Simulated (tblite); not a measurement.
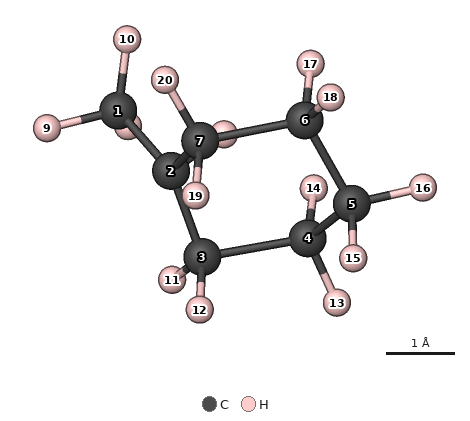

The structure as given in the input (ball-and-stick view, seen at a tilt; atoms are numbered from 1 in the order of the input). Bond lengths as drawn: C–C 1.43 to 1.61 Å and C–H 1.08 to 1.12 Å.

Geometry relaxation, with input and output: C7H14

System: C7H14, SMILES CC1CCCCC1.
Method: GFN2-xTB geometry optimisation, gas phase (tblite 0.8.0).

The input:
```
{"job": {"kind": "relax", "xc": "GFN2-xTB", "basis": "xTB"}, "charge": 0, "multiplicity": 1}
C      2.006500    -0.391000    -0.897900
C      0.993300     0.019700     0.080000
C      0.475200     1.350900     0.127000
C     -0.973200     1.181500    -0.549900
C     -1.781300     0.138400     0.255200
C     -1.050400    -1.180100     0.334000
C      0.392000    -0.964600     0.973700
H      2.023100     0.274600    -1.773000
H      2.969800    -0.229400    -0.369800
H      1.949600    -1.456400    -1.140900
H      1.037900     2.072800    -0.470200
H      0.293200     1.716100     1.150100
H     -1.448000     2.165600    -0.517800
H     -0.842200     0.861300    -1.590500
H     -2.020600     0.540800     1.251600
H     -2.751100    -0.015300    -0.240100
H     -0.924800    -1.637400    -0.646600
H     -1.558300    -1.920900     0.979400
H      0.238100    -0.565800     2.007300
H      0.940200    -1.923300     1.023600
H      0.373500    -0.268900    -0.753200
```

The first line tells a small driver script what to run in tblite; the rest is the geometry in Å.

Hardware: 1 CPU thread, shared host.

Launched with:
```bash
OMP_NUM_THREADS=1 python <driver script> task.json out
```

What the program printed:
```
step      E/eV     max force
  0    -599.59644    5.222
  1    -600.36034    2.230
  2    -600.74578    2.061
  3    -601.04563    1.283
  4    -601.20665    0.846
  5    -601.31446    0.744
  6    -601.40756    0.853
  7    -601.53229    1.060
  8    -601.66902    1.137
  9    -601.79869    1.193
 10    -601.91586    1.076
 11    -602.02334    0.852
 12    -602.11792    0.979
 13    -602.20478    0.942
 14    -602.26623    0.629
 15    -602.31612    0.517
 16    -602.36731    0.652
 17    -602.41658    0.509
 18    -602.45709    0.425
 19    -602.48808    0.338
 20    -602.51758    0.394
 21    -602.54716    0.384
 22    -602.57247    0.368
 23    -602.59166    0.316
 24    -602.60762    0.236
 25    -602.62310    0.377
 26    -602.64102    0.393
 27    -602.65986    0.306
 28    -602.67281    0.267
 29    -602.68121    0.244
 30    -602.69428    0.262
 31    -602.70528    0.338
 32    -602.71350    0.180
 33    -602.71894    0.210
 34    -602.72485    0.247
 35    -602.73423    0.396
 36    -602.74870    0.511
 37    -602.76500    0.364
 38    -602.77753    0.198
 39    -602.78545    0.190
 40    -602.79208    0.241
 41    -602.79984    0.273
 42    -602.80729    0.211
 43    -602.81282    0.178
 44    -602.81664    0.166
 45    -602.81928    0.132
 46    -602.82170    0.111
 47    -602.82348    0.072
 48    -602.82489    0.063
 49    -602.82614    0.059
 50    -602.82706    0.060
 51    -602.82760    0.056
 52    -602.82796    0.045
 53    -602.82825    0.032
 54    -602.82845    0.024
 55    -602.82855    0.018
 56    -602.82860    0.016
 57    -602.82863    0.011
 58    -602.82866    0.008
```

Trajectory as extended XYZ (Å, eV, eV/Å), 11 of the 59 frames kept, from step=0 to step=58:
```
21
Properties=species:S:1:pos:R:3:forces:R:3 step=0 energy=-599.59644
C     2.0065   -0.3910   -0.8979    5.1300   0.3810   0.8980
C     0.9933    0.0197    0.0800   -1.2620  -2.2060  -3.0240
C     0.4752    1.3509    0.1270   -2.5220   2.6890   0.0660
C    -0.9732    1.1815   -0.5499    0.7290   1.0250   1.2680
C    -1.7813    0.1384    0.2552   -0.3150   0.6150  -0.4280
C    -1.0504   -1.1801    0.3340    0.9590  -1.1250   1.9410
C     0.3920   -0.9646    0.9737   -1.7250  -1.0940   1.8170
H     2.0231    0.2746   -1.7730   -0.1010  -0.5460   0.1640
H     2.9698   -0.2294   -0.3698    0.7570  -0.3900  -0.8360
H     1.9496   -1.4564   -1.1409   -0.0610   0.4170  -0.2060
H     1.0379    2.0728   -0.4702    0.0300   0.0380   0.2950
H     0.2932    1.7161    1.1501    0.3210   0.1800  -0.3040
H    -1.4480    2.1656   -0.5178   -0.3980  -0.1440  -0.1590
H    -0.8422    0.8613   -1.5905   -0.1310   0.2180   0.2220
H    -2.0206    0.5408    1.2516    0.3100  -0.1730  -0.1990
H    -2.7511   -0.0153   -0.2401    0.1360   0.0180   0.0010
H    -0.9248   -1.6374   -0.6466   -0.0880   0.0020  -0.0240
H    -1.5583   -1.9209    0.9794   -0.3190   0.3600  -0.2830
H     0.2381   -0.5658    2.0073    0.2440  -0.4400  -0.5580
H     0.9402   -1.9233    1.0236   -0.2740   0.4480   0.0460
H     0.3735   -0.2689   -0.7532   -1.4200  -0.2720  -0.6970
21
Properties=species:S:1:pos:R:3:forces:R:3 step=6 energy=-601.40756
C     2.1949   -0.3670   -0.8223    0.4520  -0.0720  -0.2150
C     0.8760   -0.0653   -0.1299    0.1270  -0.2320  -0.1350
C     0.4082    1.3661    0.0988   -0.4270   0.3560  -0.1580
C    -1.0112    1.2535   -0.4920    0.1400   0.0730   0.1250
C    -1.7801    0.1483    0.2664   -0.1890   0.2020   0.0460
C    -1.0798   -1.2133    0.4211    0.1700  -0.0770   0.2120
C     0.3418   -0.9845    0.9679   -0.3270  -0.2850   0.1540
H     2.1311    0.2149   -1.7419    0.5530   0.1930   0.0210
H     3.1956   -0.2405   -0.3671   -0.8330   0.1030   0.1540
H     2.0715   -1.3982   -1.1536    0.5310  -0.1680   0.1540
H     1.0179    2.0996   -0.4360   -0.0820  -0.1140  -0.1400
H     0.3420    1.7255    1.1353    0.1990  -0.4750  -0.1390
H    -1.5609    2.2010   -0.5135   -0.0590  -0.1630   0.3480
H    -0.8775    0.9458   -1.5297   -0.2940   0.2130  -0.1860
H    -1.9936    0.5313    1.2597   -0.1310   0.0390   0.2110
H    -2.7222   -0.0146   -0.2506   -0.2490   0.0050   0.0150
H    -0.9496   -1.6589   -0.5655   -0.3210  -0.2900   0.0000
H    -1.6730   -1.9181    1.0150   -0.0420   0.3390   0.1260
H     0.2800   -0.5749    1.9896    0.2110   0.1990  -0.4990
H     0.9101   -1.9194    1.0506   -0.1470   0.1010  -0.1920
H     0.2214   -0.3627   -0.9704    0.7170   0.0530   0.0960
21
Properties=species:S:1:pos:R:3:forces:R:3 step=12 energy=-602.11792
C     2.3533   -0.3733   -0.8272   -0.4260   0.3270   0.8190
C     0.8947   -0.1415   -0.3150    0.0360   0.1350  -0.0460
C     0.3698    1.3049   -0.0064    0.5650  -0.6180  -0.1450
C    -1.0958    1.2754   -0.4483    0.0270  -0.2030   0.0190
C    -1.8560    0.1707    0.3043   -0.0510  -0.1170  -0.0340
C    -1.1606   -1.1959    0.4674   -0.1000   0.2080  -0.1870
C     0.3076   -1.0002    0.8497    0.4430   0.2770  -0.5410
H     2.5192    0.2541   -1.7132   -0.0910  -0.2570   0.2980
H     3.1192   -0.1305   -0.0933   -0.0450   0.0270   0.0790
H     2.4655   -1.4309   -1.1019   -0.0670   0.3980   0.0690
H     0.9425    2.0778   -0.5271   -0.1220  -0.1210  -0.0890
H     0.4708    1.4838    1.0729   -0.1080   0.1520  -0.3150
H    -1.6675    2.1922   -0.2839    0.3840   0.2110   0.1770
H    -1.0986    1.1249   -1.5346   -0.1250  -0.2170   0.1350
H    -2.0563    0.5389    1.3207   -0.0070  -0.0100  -0.2250
H    -2.8136    0.0119   -0.1999   -0.0410   0.0370   0.1400
H    -1.1760   -1.7945   -0.4524   -0.1090   0.2820  -0.0240
H    -1.7789   -1.7485    1.1789    0.3950  -0.0890   0.2860
H     0.4146   -0.4412    1.7844   -0.0830  -0.2530  -0.0400
H     0.8233   -1.9528    0.9627   -0.0190  -0.0810  -0.0940
H     0.3654   -0.4567   -1.2056   -0.4560  -0.0890  -0.2830
21
Properties=species:S:1:pos:R:3:forces:R:3 step=17 energy=-602.41658
C     2.3596   -0.3324   -0.7238    0.4750  -0.0810  -0.1650
C     0.8822   -0.1743   -0.4137   -0.0470  -0.0570  -0.0390
C     0.3880    1.2274   -0.0911   -0.3320   0.3330  -0.0140
C    -1.1044    1.2530   -0.4325   -0.1540   0.1210  -0.0060
C    -1.8928    0.1747    0.3163    0.0260   0.0490   0.1590
C    -1.1770   -1.1698    0.4643   -0.0760  -0.1400   0.1070
C     0.3214   -1.0030    0.7357   -0.2670  -0.2140   0.1990
H     2.6244    0.2414   -1.6085   -0.0660   0.3960   0.0590
H     3.0548   -0.0637    0.0750   -0.3530   0.0330   0.0480
H     2.5731   -1.3544   -1.0255   -0.0740  -0.2760   0.2900
H     0.9029    2.0247   -0.6200    0.1120  -0.0230  -0.2820
H     0.5063    1.4244    0.9759    0.1040   0.1230  -0.0250
H    -1.5480    2.2130   -0.1503    0.1130   0.0540  -0.2000
H    -1.2189    1.1225   -1.5122   -0.0130   0.0400   0.0440
H    -2.0900    0.5515    1.3181    0.0140   0.0710   0.1990
H    -2.8720    0.0283   -0.1543    0.1620   0.0000  -0.0160
H    -1.3000   -1.7719   -0.4408   -0.0330   0.0290   0.0640
H    -1.6609   -1.6935    1.2961    0.1040  -0.1480  -0.1370
H     0.4534   -0.4615    1.6764    0.0650  -0.1360   0.0120
H     0.7909   -1.9758    0.8664    0.0650  -0.1370  -0.2480
H     0.3496   -0.4921   -1.3197    0.1740  -0.0360  -0.0500
21
Properties=species:S:1:pos:R:3:forces:R:3 step=23 energy=-602.59166
C     2.3901   -0.3077   -0.6540   -0.2170   0.0480   0.1090
C     0.8723   -0.2089   -0.5069   -0.0560   0.0090   0.1280
C     0.3767    1.2026   -0.1967   -0.0360   0.0620  -0.0230
C    -1.1354    1.2680   -0.4067    0.1090   0.0070  -0.0630
C    -1.9071    0.2010    0.3928    0.1100   0.0350  -0.0190
C    -1.2043   -1.1656    0.4949    0.0780  -0.0150  -0.0450
C     0.3132   -1.0534    0.6378   -0.0680  -0.0710   0.0480
H     2.7188    0.3465   -1.4664    0.0390  -0.2810   0.1030
H     2.8762    0.0147    0.2619    0.0740   0.0150   0.0630
H     2.6708   -1.3476   -0.8467    0.0440   0.2990  -0.0910
H     0.8768    1.9549   -0.8110   -0.0650  -0.0370  -0.0760
H     0.5831    1.4375    0.8527    0.1450   0.0380  -0.1250
H    -1.4623    2.2724   -0.1188   -0.2050  -0.1470  -0.0100
H    -1.3462    1.1505   -1.4719    0.0050  -0.0560  -0.0120
H    -2.1080    0.5843    1.3948    0.1040  -0.0200   0.0370
H    -2.8702    0.0467   -0.1006   -0.0440   0.0530   0.1580
H    -1.4338   -1.7541   -0.3956    0.0290   0.0050  -0.0490
H    -1.5771   -1.7231    1.3603   -0.1810   0.1150  -0.1080
H     0.5225   -0.5548    1.5905    0.1550  -0.1360  -0.0760
H     0.7638   -2.0492    0.6746   -0.0680   0.0260  -0.0940
H     0.4227   -0.5461   -1.4533    0.0510   0.0530   0.1460
21
Properties=species:S:1:pos:R:3:forces:R:3 step=29 energy=-602.68121
C     2.3797   -0.2730   -0.5608   -0.0560  -0.0310  -0.0940
C     0.8589   -0.2121   -0.5125    0.0880   0.0000  -0.0390
C     0.3691    1.2125   -0.2618    0.0830  -0.1230   0.0050
C    -1.1480    1.2702   -0.4065    0.0430  -0.0480   0.0010
C    -1.8835    0.2195    0.4380   -0.0570  -0.0080  -0.0080
C    -1.2178   -1.1628    0.4938    0.0420   0.0340  -0.0270
C     0.3018   -1.1009    0.5961    0.0980   0.0800  -0.0790
H     2.7593    0.3504   -1.3637    0.0490   0.1720   0.0040
H     2.7912    0.0630    0.3848    0.1360   0.0120   0.0350
H     2.7156   -1.2849   -0.7624    0.0300  -0.1310   0.1140
H     0.8426    1.9029   -0.9681   -0.1100  -0.0310   0.0650
H     0.6793    1.4963    0.7475   -0.1030   0.1170  -0.0300
H    -1.5024    2.2635   -0.1275   -0.0550   0.0300   0.0290
H    -1.4003    1.1302   -1.4599    0.0310  -0.0980  -0.0260
H    -2.0437    0.5960    1.4505    0.2410   0.0200   0.0290
H    -2.8728    0.0852    0.0012   -0.1720   0.0330   0.0570
H    -1.4829   -1.7306   -0.4003    0.0390   0.0540  -0.0940
H    -1.6150   -1.7151    1.3458   -0.0720  -0.0130   0.0560
H     0.6153   -0.6761    1.5529   -0.1060  -0.0890   0.0640
H     0.7261   -2.1069    0.5179   -0.0960   0.0450   0.0290
H     0.4699   -0.5588   -1.4730   -0.0540  -0.0230  -0.0900
21
Properties=species:S:1:pos:R:3:forces:R:3 step=35 energy=-602.73423
C     2.3794   -0.2582   -0.5231    0.3400   0.0590   0.1940
C     0.8602   -0.2116   -0.5051    0.1090   0.0600   0.0010
C     0.3608    1.2131   -0.2878   -0.0620   0.0880  -0.0340
C    -1.1559    1.2519   -0.4200   -0.1540  -0.0460  -0.0210
C    -1.8692    0.2326    0.4694   -0.0090  -0.0260   0.0740
C    -1.2278   -1.1560    0.4726   -0.0890  -0.0380  -0.0460
C     0.2911   -1.1220    0.5786    0.0120  -0.0170  -0.0280
H     2.7829    0.3885   -1.3005   -0.0410  -0.0670  -0.0430
H     2.7994    0.0804    0.4293   -0.1640  -0.0280  -0.0920
H     2.7339   -1.2730   -0.6879   -0.0020  -0.0140  -0.0840
H     0.7899    1.8730   -1.0447    0.0530   0.0240  -0.0210
H     0.6836    1.5906    0.6849   -0.0610  -0.1270   0.0640
H    -1.5376    2.2435   -0.1667    0.0480   0.0450  -0.0850
H    -1.4022    1.0566   -1.4646   -0.0700  -0.0370  -0.0610
H    -1.8870    0.6095    1.4932    0.0250   0.0300   0.0450
H    -2.9072    0.1339    0.1270    0.1170   0.0670   0.1560
H    -1.4765   -1.6787   -0.4527   -0.1000   0.0150  -0.0550
H    -1.6515   -1.7256    1.3034    0.0180  -0.0670  -0.0530
H     0.6167   -0.7882    1.5657   -0.0680   0.1320  -0.0110
H     0.6770   -2.1332    0.4388    0.0180  -0.0700   0.0210
H     0.4827   -0.5587   -1.4778    0.0800   0.0150   0.0790
21
Properties=species:S:1:pos:R:3:forces:R:3 step=41 energy=-602.79984
C     2.4273   -0.2335   -0.4501   -0.2540  -0.0210  -0.0980
C     0.8968   -0.2087   -0.5108   -0.1690  -0.0840  -0.0110
C     0.3315    1.2048   -0.3437    0.0220   0.0080   0.0140
C    -1.1951    1.2178   -0.4505    0.1080   0.0120  -0.0110
C    -1.8359    0.2563    0.5500    0.0620   0.0600  -0.0190
C    -1.2580   -1.1539    0.4274    0.0000   0.0620  -0.0020
C     0.2700   -1.1464    0.5253   -0.1170  -0.0640   0.0800
H     2.8464    0.4049   -1.2250   -0.0080   0.0510   0.0420
H     2.7711    0.1157    0.5178    0.0570   0.0150   0.0620
H     2.8003   -1.2436   -0.6159   -0.0460   0.0340   0.0770
H     0.7382    1.8504   -1.1269    0.0620   0.0140   0.0710
H     0.6304    1.6164    0.6240    0.0230  -0.0610  -0.0100
H    -1.5530    2.2362   -0.2635   -0.0220  -0.1060  -0.0350
H    -1.4789    0.9501   -1.4736   -0.0310  -0.0700   0.1090
H    -1.6715    0.6343    1.5640    0.0690  -0.0550  -0.0520
H    -2.9148    0.2293    0.3857   -0.0250  -0.0260   0.0020
H    -1.5543   -1.5969   -0.5292    0.0140   0.1050   0.0360
H    -1.6713   -1.7835    1.2234    0.0440   0.0410  -0.0910
H     0.5610   -0.8455    1.5357    0.0470   0.0500  -0.0690
H     0.6217   -2.1697    0.3635    0.1090   0.0780   0.0320
H     0.5809   -0.5659   -1.4956    0.0540  -0.0410  -0.1260
21
Properties=species:S:1:pos:R:3:forces:R:3 step=46 energy=-602.82170
C     2.4099   -0.2274   -0.4362    0.0320  -0.0030   0.0110
C     0.8834   -0.2150   -0.5165    0.0730   0.0200  -0.0510
C     0.3269    1.2007   -0.3516   -0.0070  -0.0230   0.0030
C    -1.1960    1.2070   -0.4601   -0.0220  -0.0150   0.0120
C    -1.8191    0.2673    0.5688    0.0170  -0.0290   0.0260
C    -1.2658   -1.1461    0.4123    0.0460  -0.0270  -0.0040
C     0.2568   -1.1504    0.5198    0.0740   0.0520  -0.0460
H     2.8344    0.4140   -1.2077   -0.0200   0.0030   0.0510
H     2.7664    0.1207    0.5336   -0.0980  -0.0070  -0.0510
H     2.7868   -1.2363   -0.5948   -0.0040   0.0070   0.0280
H     0.7545    1.8538   -1.1173   -0.0170  -0.0180   0.0200
H     0.6179    1.6005    0.6233    0.0190  -0.0530   0.0040
H    -1.5671    2.2221   -0.3079   -0.0290   0.0270   0.0110
H    -1.4983    0.8930   -1.4614    0.0450  -0.0290  -0.0270
H    -1.5934    0.6307    1.5736   -0.0020   0.0190   0.0150
H    -2.9062    0.2515    0.4520    0.0450   0.0270   0.0110
H    -1.5682   -1.5463   -0.5577    0.0330   0.0060  -0.0410
H    -1.6793   -1.8002    1.1815   -0.0690   0.0030   0.0310
H     0.5497   -0.8324    1.5240    0.0010   0.0340  -0.0280
H     0.6399   -2.1633    0.3694   -0.0410   0.0110   0.0160
H     0.6094   -0.5754   -1.5154   -0.0760  -0.0030   0.0080
21
Properties=species:S:1:pos:R:3:forces:R:3 step=52 energy=-602.82796
C     2.4044   -0.2250   -0.4294    0.0170   0.0110   0.0190
C     0.8821   -0.2207   -0.5367   -0.0080  -0.0020   0.0060
C     0.3251    1.1925   -0.3617    0.0080   0.0010   0.0000
C    -1.1974    1.2021   -0.4595   -0.0070  -0.0050   0.0050
C    -1.8081    0.2699    0.5821   -0.0280   0.0110   0.0020
C    -1.2640   -1.1447    0.4092   -0.0210   0.0170   0.0010
C     0.2586   -1.1498    0.5051   -0.0030  -0.0030   0.0060
H     2.8433    0.4255   -1.1821    0.0050  -0.0070  -0.0320
H     2.7243    0.1290    0.5484   -0.0340   0.0070   0.0280
H     2.7955   -1.2302   -0.5688    0.0030  -0.0090  -0.0240
H     0.7502    1.8493   -1.1235   -0.0040   0.0220  -0.0070
H     0.6263    1.5764    0.6157    0.0040   0.0050   0.0120
H    -1.5727    2.2178   -0.3144    0.0090  -0.0020  -0.0080
H    -1.5005    0.8728   -1.4565    0.0130   0.0060  -0.0020
H    -1.5698    0.6344    1.5846    0.0260  -0.0090  -0.0210
H    -2.8960    0.2647    0.4815    0.0020  -0.0040   0.0040
H    -1.5690   -1.5288   -0.5673    0.0120  -0.0080   0.0030
H    -1.6875   -1.7997    1.1741    0.0120  -0.0120  -0.0100
H     0.5572   -0.8200    1.5027    0.0110   0.0040   0.0160
H     0.6355   -2.1646    0.3618   -0.0010  -0.0210   0.0110
H     0.6052   -0.5825   -1.5335   -0.0170   0.0010  -0.0100
21
Properties=species:S:1:pos:R:3:forces:R:3 step=58 energy=-602.82866
C     2.4032   -0.2257   -0.4320    0.0020   0.0000   0.0000
C     0.8807   -0.2202   -0.5355   -0.0030  -0.0040   0.0020
C     0.3254    1.1937   -0.3579    0.0020   0.0010  -0.0010
C    -1.1969    1.2011   -0.4606    0.0050   0.0030  -0.0040
C    -1.8081    0.2697    0.5809    0.0030   0.0010  -0.0060
C    -1.2638   -1.1445    0.4079   -0.0010  -0.0020  -0.0010
C     0.2587   -1.1482    0.5090   -0.0040  -0.0040   0.0030
H     2.8409    0.4226   -1.1881    0.0010   0.0030   0.0010
H     2.7195    0.1282    0.5474   -0.0030  -0.0010  -0.0030
H     2.7932   -1.2312   -0.5749    0.0000   0.0000   0.0030
H     0.7502    1.8548   -1.1170    0.0030   0.0000   0.0030
H     0.6242    1.5751    0.6218    0.0000   0.0000  -0.0020
H    -1.5733    2.2168   -0.3198    0.0000   0.0000  -0.0020
H    -1.4931    0.8697   -1.4589   -0.0030   0.0050  -0.0020
H    -1.5613    0.6331    1.5811   -0.0010   0.0010   0.0050
H    -2.8959    0.2654    0.4844   -0.0060   0.0000   0.0050
H    -1.5620   -1.5284   -0.5707   -0.0020  -0.0040   0.0000
H    -1.6884   -1.8031    1.1689    0.0040  -0.0020  -0.0020
H     0.5559   -0.8150    1.5065    0.0020   0.0000  -0.0020
H     0.6352   -2.1644    0.3709    0.0050   0.0020   0.0000
H     0.5984   -0.5810   -1.5317   -0.0040   0.0020   0.0040
```

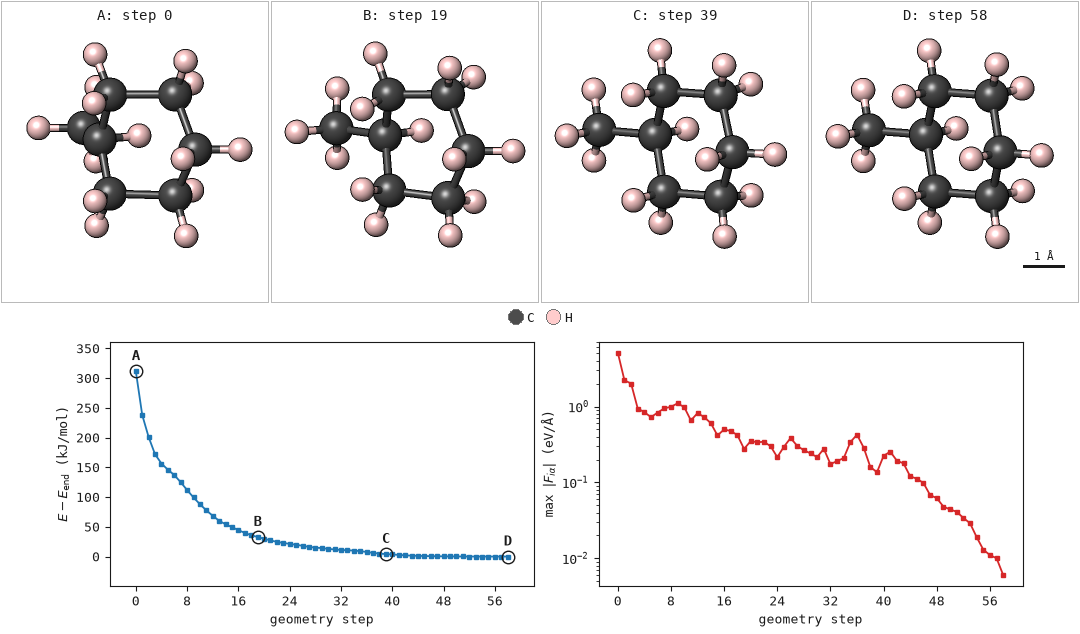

Frames of the relaxation (ball-and-stick view, seen at a tilt) above the curves, on which the letters mark them (steps are counted from 0).

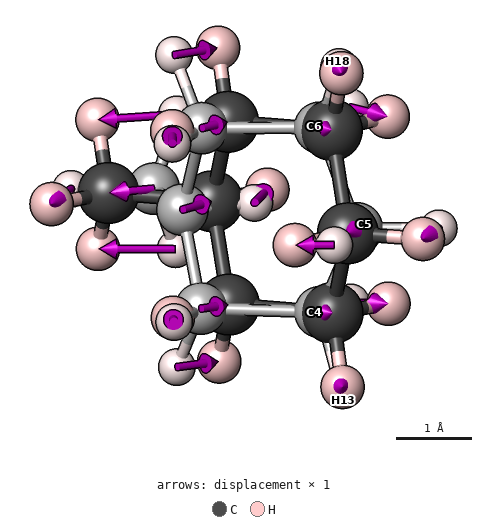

Start (faint) and end (solid) with the displacements as pink arrows, at true length (ball-and-stick view, seen at a tilt). The two geometries are laid on each other by the best rigid fit. The atom that moves furthest after the best rigid fit is H10 (1.08 Å). By element the largest moves are H 1.08 Å, C 0.67 Å. Among the contacts that change: C2–C3 1.429 → 1.529 Å, C3–C4 1.608 → 1.526 Å, C2–C7 1.459 → 1.529 Å, C6–C7 1.593 → 1.526 Å. Among the angles that change: C1–C2–H21 78.9° → 108.5°, C7–C2–H21 93.2° → 108.4°, C3–C2–H21 93.8° → 108.4°. Over 58 geometry steps the energy falls by 311.9 kJ/mol. The largest force component goes from 5.1 to 0.006 eV/Å. (Atoms are counted from 1 in the order of the input.)

Results in brief:

```csv
quantity,value
outcome,converged
total energy,−602.8287 eV
wall time,0.98 s
peak memory,0.45 GiB
```

Hardware: one thread of AMD EPYC 7R43. The machine was shared with other jobs.
